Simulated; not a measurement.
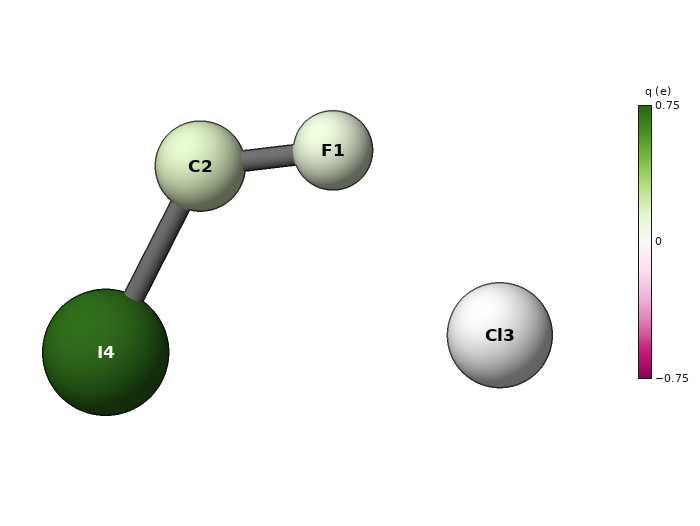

Atoms are coloured by their Mulliken charges. State: charge +1, singlet. The geometry was computed by an optimisation with PBE0-D4/def2-TZVP. No frequency run is at hand to confirm it as a minimum. Level of theory: RKS PBE0-D4/def2-TZVP, core potentials on I.

Which atom carries the highest charge (most positive or least negative)?

I4 (0.72 e).

And the lowest?

Cl3 (0.00 e).

List the Mulliken charges.

```tsv
atom	value (e)
F1	0.11
C2	0.17
Cl3	0.00
I4	0.72
```

Mulliken values depend strongly on the basis set and can even reverse the polarity of a bond.

Run time: the PBE0-D4/def2-TZVP run behind this (4 atoms in its input) needed 28 s of wall time on 2 threads of Arm Neoverse V1. The host was shared, and the program was a development build.
